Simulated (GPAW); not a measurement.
**STM contrast on 1T-GeClI monolayer**

What would a tunnelling microscope show on 1T-GeClI monolayer?

Method: GPAW, PAW setups; layer in a repeated cell with vacuum, relaxation of atoms and in-plane cell, in the first sound run; inputs show where later runs differ, in GPAW 26.7.0.

## 1. Starting point

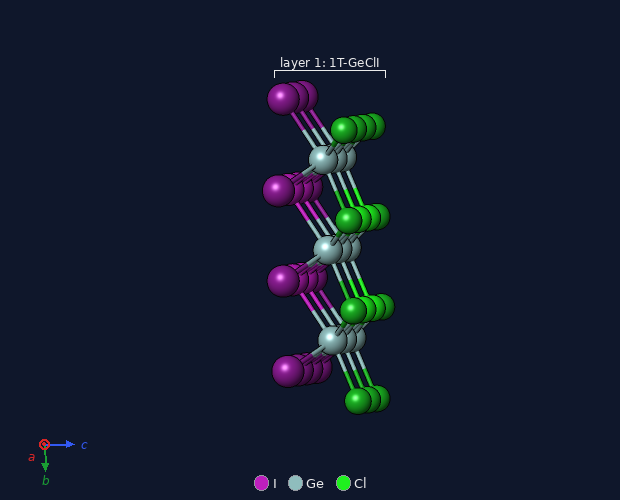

The cell as given, from the side, with the c axis across the page (iodine pink, germanium teal, chlorine green). 2×2×1 cells are drawn. Some periodic images of atoms are drawn too.

The cell holds 3 atoms: 1 I, 1 Ge and 1 Cl. Cell: a = 3.684 Å, b = 3.684 Å, c = 18.301 Å, α = 90.0°, β = 90.0°, γ = 120.0°. Vacuum lies along c.

## 2. Relaxation

Forces are removed first; all later runs use this geometry.

Input file run.py:

```python
import json
import numpy as np
from ase import Atoms
from ase.filters import FrechetCellFilter
from ase.optimize import BFGS
from gpaw import GPAW, PW

slab = Atoms(
    ['I', 'Ge', 'Cl'],
    positions=[
        [1.84214, 1.06356, 8.00000],
        [0.00000, 0.00000, 9.40637],
        [-0.00000, 2.12711, 10.30080]],
    cell=[[3.68427, 0.0, 0.0], [-1.84214, 3.19067, 0.0], [0.0, 0.0, 18.3008]],
    pbc=[True, True, True])

slab.calc = GPAW(mode=PW(600), xc='PBE', kpts={'size': (9, 9, 1), 'gamma': True},
                 occupations={'name': 'fermi-dirac', 'width': 0.05}, nbands='200%',
                 convergence={'density': 1e-05}, maxiter=200,
                 symmetry={'tolerance': 1e-3}, txt='slab.txt')
result = {}
# The in-plane cell is free; stress needs a cell that repeats along all three vectors
path = []
opt = BFGS(FrechetCellFilter(slab, mask=[1, 1, 0, 0, 0, 1]), maxstep=0.2)
opt.attach(lambda: path.append((slab.get_potential_energy(), slab.positions.tolist(), slab.get_forces().tolist())))
result['relaxed'] = bool(opt.run(fmax=0.02, steps=45))
result['path'] = path
result['cell'] = slab.cell.tolist()
print('in-plane lattice', slab.cell.cellpar().round(4)[[0, 1, 5]])
energy = slab.get_potential_energy()
fermi = slab.calc.get_fermi_level()
v = slab.calc.get_electrostatic_potential().mean((0, 1)) - fermi
n = slab.calc.get_pseudo_density().mean((0, 1))
L = slab.cell[2, 2]
z = np.arange(len(v)) * L / len(v)
low, high = slab.positions[:, 2].min(), slab.positions[:, 2].max()
below, above = np.interp([low - 5.8, high + 5.8], z, v)
slopes = [np.interp(x, z, np.gradient(v, z)) for x in (low - 5.8, high + 5.8)]
eps = np.array([[slab.calc.get_eigenvalues(k, s) for k in range(len(slab.calc.get_ibz_k_points()))]
                for s in range(slab.calc.get_number_of_spins())]) - fermi
top, bottom = eps[eps < 0].max(), eps[eps > 0].min()
dipole = slab.get_dipole_moment()[2]
print(f'energy {energy:.4f} eV, Fermi level {fermi:.4f} eV, dipole {dipole:.5f} e A')
print(f'potential 5.8 A off the faces, from the Fermi level: lower {below:.4f} eV, upper {above:.4f} eV')
print(f'slope of the potential there: lower {slopes[0]:.5f}, upper {slopes[1]:.5f} eV/A')
print(f'nearest levels on the mesh: {top:.4f} and {bottom:.4f} eV')
print('magnetic moment', round(slab.get_magnetic_moment(), 3))
result.update(energy=energy, fermi=fermi, dipole=dipole, below=below, above=above, slopes=slopes, edges=[top, bottom],
              z=z.tolist(), v=v.tolist(), n=n.tolist(), positions=slab.positions.tolist(),
              forces=slab.get_forces(apply_constraint=False).tolist(), moments=slab.get_magnetic_moments().tolist())
json.dump(result, open('result.json', 'w'))
```

The run is started by

```bash
$ OMP_NUM_THREADS=1 OPENBLAS_NUM_THREADS=1 python run.py
```

Output:

```text
Step          Energy          fmax
BFGS:    0       -5.953942        6.197234
BFGS:    1       -7.476753        3.989894
BFGS:    2       -9.135860        1.392249
BFGS:    3       -9.405750        0.660099
BFGS:    4       -9.450615        0.347689
BFGS:    5       -9.455921        0.292094
BFGS:    6       -9.459916        0.201080
BFGS:    7       -9.464204        0.147625
BFGS:    8       -9.466085        0.110641
BFGS:    9       -9.466827        0.115747
BFGS:   10       -9.467569        0.134906
BFGS:   11       -9.468878        0.136358
BFGS:   12       -9.470562        0.098798
BFGS:   13       -9.471673        0.037826
BFGS:   14       -9.472023        0.010783
in-plane lattice [  4.1226   4.1226 120.0001]
energy -9.4720 eV, Fermi level -1.9757 eV, dipole -0.07555 e A
potential 5.8 A off the faces, from the Fermi level: lower 4.9306 eV, upper 5.1110 eV
slope of the potential there: lower -0.05129, upper -0.05111 eV/A
nearest levels on the mesh: -1.5417 and 1.0542 eV
magnetic moment 0.0
```

Elapsed: 5.3 min, on 1 thread of AMD EPYC 7R13 (Zen 3), shared host; peak memory 0.38 GiB.

This step gave:

* dipole along the normal: -0.07555 e·Å
* levels nearest the Fermi level on the mesh: -1.542, 1.054 eV from the Fermi level

Table of electrostatic potential energy of an electron (without an applied field's), less the Fermi level, planar mean by z:

```
z (Å)  electrostatic potential energy of an electron (without an applied field's), less the Fermi level, planar mean (eV)
    0                                                                                                                5.02
    1                                                                                                                4.97
    2                                                                                                                4.92
    3                                                                                                                4.87
    4                                                                                                                4.81
    5                                                                                                                4.74
    6                                                                                                                4.20
    7                                                                                                               -4.25
    8                                                                                                               -8.06
    9                                                                                                               -5.26
   10                                                                                                               -3.55
   11                                                                                                               -5.71
   12                                                                                                                4.86
   13                                                                                                                5.27
   14                                                                                                                5.24
   15                                                                                                                5.19
   16                                                                                                                5.14
   17                                                                                                                5.09
   18                                                                                                                5.04
```

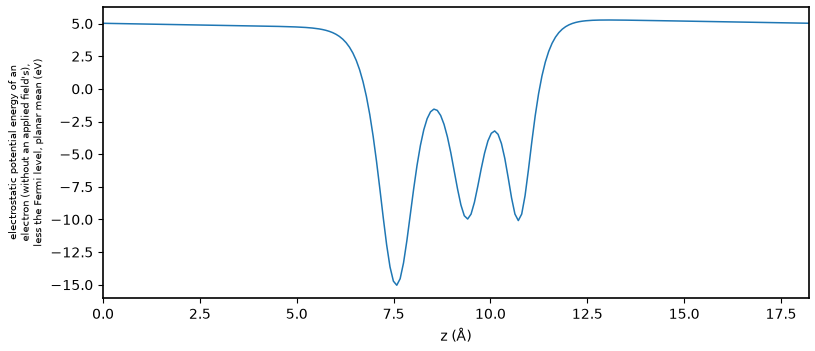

Electrostatic potential energy of an electron (without an applied field's), less the Fermi level, planar mean against z.

The pseudo valence density, planar mean oscillates, so the rows of the table below give means over windows of 2 Å about each position, cut where the curve ends. Its maxima inside the range that stand out by 2 % of the span (Å: e/Å³): 7.1: 0.257, 8.0: 0.287, 10.5: 0.369, 11.0: 0.325. Its minima: 7.5: 0.132, 9.4: 0.0176, 10.8: 0.314.

Table of pseudo valence density, planar mean by z; means over each step:

```
z (Å)  pseudo valence density, planar mean (e/Å³)
    2                                      5.6e-7
    4                                      2.2e-4
    6                                      0.0632
    8                                       0.221
   10                                       0.241
   12                                      0.0855
   14                                      1.7e-4
   16                                           0
```

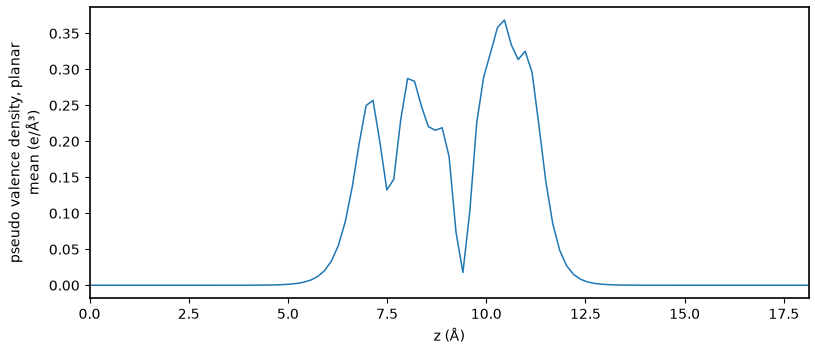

Pseudo valence density, planar mean, plotted against z.

The relaxation lowered the energy of the cell by 3.52 eV (energies extrapolated to zero smearing; the optimiser's log prints free energies). The largest force left on a free atom is 0.0058 eV/Å.

## 3. The slab's potential

With the geometry fixed, the planar mean of the potential gives the vacuum level on each side.

This step: GPAW, PAW setups; slab in vacuum (GPAW 26.7.0).

The cell differs from the one that the last finished run ended in (c 18.301 → 19.177 Å).

Input file run.py:

```python
import json
import numpy as np
from ase import Atoms
from ase.dft.stm import STM
from gpaw import GPAW, PW

slab = Atoms(
    ['I', 'Ge', 'Cl'],
    positions=[
        [2.06129, 1.19009, 8.00000],
        [-0.00000, 0.00000, 9.83776],
        [0.00000, 2.38016, 11.17703]],
    cell=[[4.12257, 0.0, 0.0], [-2.06129, 3.57025, 0.0], [0.0, 0.0, 19.177]],
    pbc=[True, True, False])

slab.calc = GPAW(mode=PW(400), xc='PBE', kpts={'size': (9, 9, 1), 'gamma': True},
                 occupations={'name': 'fermi-dirac', 'width': 0.05}, nbands='200%',
                 convergence={'density': 1e-05}, maxiter=200,
                 poissonsolver={'dipolelayer': 'xy'},
                 symmetry={'tolerance': 1e-3}, txt='slab.txt')
result = {}
energy = slab.get_potential_energy()
fermi = slab.calc.get_fermi_level()
v = slab.calc.get_electrostatic_potential().mean((0, 1)) - fermi
n = slab.calc.get_pseudo_density().mean((0, 1))
L = slab.cell[2, 2]
z = np.arange(len(v)) * L / len(v)
low, high = slab.positions[:, 2].min(), slab.positions[:, 2].max()
below, above = np.interp([low - 5.8, high + 5.8], z, v)
slopes = [np.interp(x, z, np.gradient(v, z)) for x in (low - 5.8, high + 5.8)]
eps = np.array([[slab.calc.get_eigenvalues(k, s) for k in range(len(slab.calc.get_ibz_k_points()))]
                for s in range(slab.calc.get_number_of_spins())]) - fermi
top, bottom = eps[eps < 0].max(), eps[eps > 0].min()
dipole = slab.get_dipole_moment()[2]
print(f'energy {energy:.4f} eV, Fermi level {fermi:.4f} eV, dipole {dipole:.5f} e A')
print(f'potential 5.8 A off the faces, from the Fermi level: lower {below:.4f} eV, upper {above:.4f} eV')
print(f'slope of the potential there: lower {slopes[0]:.5f}, upper {slopes[1]:.5f} eV/A')
print(f'nearest levels on the mesh: {top:.4f} and {bottom:.4f} eV')
print('magnetic moment', round(slab.get_magnetic_moment(), 3))
result.update(energy=energy, fermi=fermi, dipole=dipole, below=below, above=above, slopes=slopes, edges=[top, bottom],
              z=z.tolist(), v=v.tolist(), n=n.tolist(), positions=slab.positions.tolist(),
              forces=slab.get_forces(apply_constraint=False).tolist(), moments=slab.get_magnetic_moments().tolist())

# Images need the states of the whole zone, up to time reversal
slab.calc = slab.calc.fixed_density(symmetry={'point_group': False}, txt='states.txt', nbands='290%',
                                    convergence={'bands': 'CBM+1.3'})
stm = STM(slab)
result['stm'] = []
for bias in [-1.0, 1.0]:
    height = high + 3.5
    current = stm.get_averaged_current(bias, height)
    x, y, h = stm.scan(bias, current)
    i, f = divmod(height / L * stm.ldos.shape[2], 1)
    I = abs((1 - f) * stm.ldos[:, :, int(i)] + f * stm.ldos[:, :, int(i) + 1])
    print(f'bias {bias} V: mean current at 3.5 A {current:.4e}, corrugation {np.ptp(h):.4f} A')
    result['stm'].append(dict(bias=bias, current=current, h=(h - high).tolist(), I=I.tolist()))
json.dump(result, open('result.json', 'w'))
```

Output:

```text
energy -9.4381 eV, Fermi level -2.0649 eV, dipole -0.05523 e A
potential 5.8 A off the faces, from the Fermi level: lower 4.6304 eV, upper 5.3182 eV
slope of the potential there: lower -0.00011, upper 0.00012 eV/A
nearest levels on the mesh: -1.6019 and 0.9956 eV
magnetic moment 0.0
bias -1.0 V: mean current at 3.5 A 0.0000e+00, corrugation 0.0000 A
bias 1.0 V: mean current at 3.5 A 1.2041e-07, corrugation 0.3997 A
```

It took 37 s on 1 thread; peak memory 0.38 GiB.

This step gave:

| Property | Result |
| --- | --- |
| dipole along the normal | -0.05523 e·Å |
| levels nearest the Fermi level on the mesh | -1.602, 0.9956 eV from the Fermi level |
| upper work function | 5.318 eV |
| lower work function | 4.630 eV |
| corrugation 1 | 0.3997 Å |
| upper ionisation energy | 6.920 eV |

Table of electrostatic potential energy of an electron (without an applied field's), less the Fermi level, planar mean by z:

| z (Å) | electrostatic potential energy of an electron (without an applied field's), less the Fermi level, planar mean (eV) |
| --- | --- |
| 0 | 4.97 |
| 1 | 4.63 |
| 2 | 4.63 |
| 3 | 4.63 |
| 4 | 4.63 |
| 5 | 4.62 |
| 6 | 4.49 |
| 7 | 1.87 |
| 8 | -15.1 |
| 9 | -1.67 |
| 10 | -8.97 |
| 11 | -8.65 |
| 12 | 3.26 |
| 13 | 5.24 |
| 14 | 5.31 |
| 15 | 5.32 |
| 16 | 5.32 |
| 17 | 5.32 |
| 18 | 5.32 |
| 19 | 5.15 |

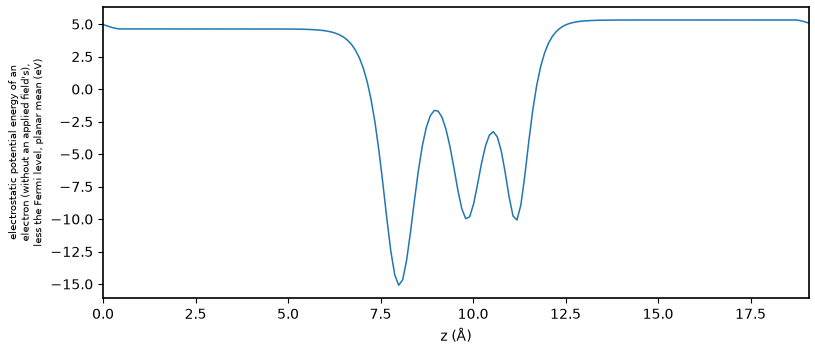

Electrostatic potential energy of an electron (without an applied field's), less the Fermi level, planar mean against z.

The pseudo valence density, planar mean oscillates, so the rows of the table below give means over windows of 1 Å about each position, cut where the curve ends. Its maxima inside the range that stand out by 2 % of the span (Å: e/Å³): 7.5: 0.258, 8.5: 0.292, 10.9: 0.370. Its minima: 8.1: 0.145, 9.8: 0.0190.

Pseudo valence density, planar mean against z; means over each step:

```csv
z (Å),"pseudo valence density, planar mean (e/Å³)"
4,2.7e-5
5,5.3e-4
6,0.0107
7,0.132
8,0.206
9,0.231
10,0.157
11,0.335
12,0.143
13,0.00752
14,2.7e-4
15,9.9e-6
```

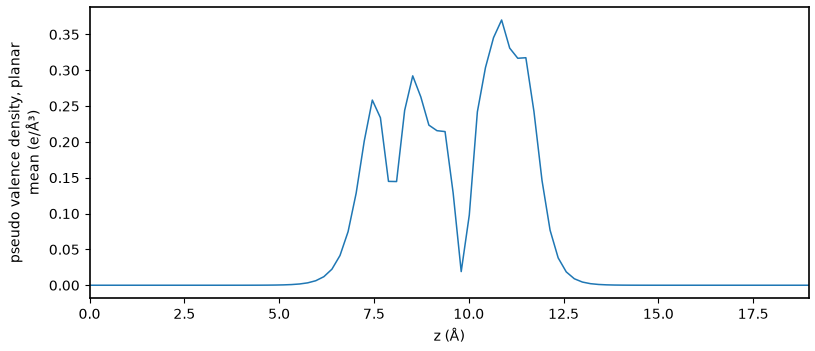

Pseudo valence density, planar mean, plotted against z.

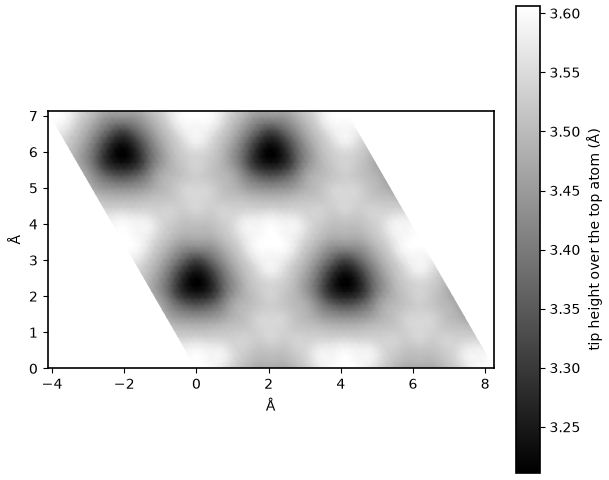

Tip height over the top atom over a1 and a2. Sample bias 1 V, constant current at the mean current 3.5 Å over the top atom. The cell is repeated, with its origin at the lower left corner.

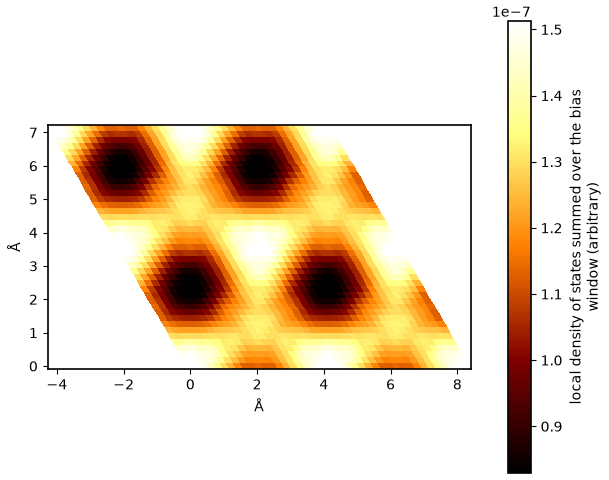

Local density of states summed over the bias window over a1 and a2. Sample bias 1 V, constant height 3.5 Å over the top atom. The cell is repeated, with its origin at the lower left corner.

The layer is gapped, so the Fermi level lies somewhere inside the gap, set by smearing and numerics, and these work functions are no property of the material; the band edges below the vacuum level are. The potential is flat to 1.2e-4 eV/Å where it is read, so the vacuum is wide enough. At -1 V the search found no usable constant-current contour near the set height, since the window lies inside the gap and carries no current, so the printed corrugation is no image; it is left out.

## 4. A changed run

One more run, with changed settings.

run.py, as its differences from that of step 3:

```diff
@@ -3,4 +3,4 @@
 from ase import Atoms
-from ase.dft.stm import STM
 from gpaw import GPAW, PW
+from gpaw.external import ConstantElectricField
 
@@ -17,4 +17,5 @@
                  occupations={'name': 'fermi-dirac', 'width': 0.05}, nbands='200%',
-                 convergence={'density': 1e-05}, maxiter=200,
+                 convergence={'density': 1e-05}, maxiter=75,
                  poissonsolver={'dipolelayer': 'xy'},
+                 external=ConstantElectricField(3.0, [0, 0, 1]),
                  symmetry={'tolerance': 1e-3}, txt='slab.txt')
@@ -42,16 +43,2 @@
               forces=slab.get_forces(apply_constraint=False).tolist(), moments=slab.get_magnetic_moments().tolist())
-
-# Images need the states of the whole zone, up to time reversal
-slab.calc = slab.calc.fixed_density(symmetry={'point_group': False}, txt='states.txt', nbands='290%',
-                                    convergence={'bands': 'CBM+1.3'})
-stm = STM(slab)
-result['stm'] = []
-for bias in [-1.0, 1.0]:
-    height = high + 3.5
-    current = stm.get_averaged_current(bias, height)
-    x, y, h = stm.scan(bias, current)
-    i, f = divmod(height / L * stm.ldos.shape[2], 1)
-    I = abs((1 - f) * stm.ldos[:, :, int(i)] + f * stm.ldos[:, :, int(i) + 1])
-    print(f'bias {bias} V: mean current at 3.5 A {current:.4e}, corrugation {np.ptp(h):.4f} A')
-    result['stm'].append(dict(bias=bias, current=current, h=(h - high).tolist(), I=I.tolist()))
 json.dump(result, open('result.json', 'w'))
```

Output:

```text
energy -11.8762 eV, Fermi level -6.8038 eV, dipole 2.07093 e A
potential 5.8 A off the faces, from the Fermi level: lower 24.2857 eV, upper 0.5598 eV
slope of the potential there: lower -1.77821, upper 0.03027 eV/A
nearest levels on the mesh: -0.0478 and 0.1179 eV
magnetic moment 0.0
```

It took 43 s on 1 thread; peak memory 0.3 GiB.

The run finished. A setting was moved off its sound value on purpose, so it serves as a test and not as the result.

The fault put into the input: a field far too strong (field = 3.0).

The two runs compared:

```csv
quantity,this run,sound run,difference
dipole along the normal (e·Å),2.0709,-0.055234,2.13
```

The dipole along the normal changes sign: 2.07 e·Å against -0.0552 e·Å.

## 5. Results

| Property | Result |
| --- | --- |
| work function, upper and lower face (Fermi level placed in the gap by the smearing) | 5.318 and 4.630 eV |
| ionisation energy from the upper face (highest filled level on the mesh) | 6.92 eV |
| electron affinity from the upper face (lowest empty Kohn-Sham level on the mesh) | 4.32 eV |
| dipole along the normal | -0.0552 e Å |
| corrugation at 1 V | 0.400 Å |

What this shows: At 1 V the tip height varies by 0.40 Å over the cell. Negative sample bias images filled states, positive bias empty ones. The two faces differ by 0.69 eV, the step that the slab's dipole makes (e p/(ε0 A) gives 0.68 eV), so the dipole layer is needed. The levels nearest the Fermi level on the mesh lie 2.60 eV apart, so the slab is gapped there: the smearing puts the Fermi level inside the gap, and from either face the ionisation energy is the work function plus 1.6 eV. Both are Kohn-Sham levels on the mesh, and semilocal gaps are too small, so the affinity tends to come out too large and the ionisation energy too small. The images are of Tersoff-Hamann type: an s-wave tip, no tip-sample forces, heights closer than in a microscope. The starting lattice was a guess from atomic radii; the relaxation moved it by 12 %. With elements this heavy, spin-orbit coupling can move band edges by tenths of an eV. The relaxation of atoms and cell ran in a fully periodic cell without the dipole layer, so the atoms of this polar layer felt a small spurious field. Biases count from a Fermi level whose place in the gap is arbitrary, so only their reach past the band edges has a meaning. The layer's cell and atoms come from the relaxation; spin-orbit coupling and temperature are left out.

[Logs are printed without paths, hosts, clocks, repeated set-up lines and the standing remarks that a program may print on its own settings, such as how far it seeks lower states.]

[Hosts, paths, dates, database ids (printed as entryN), source tags and the programs' standing remarks are cut or masked in the printed files.]
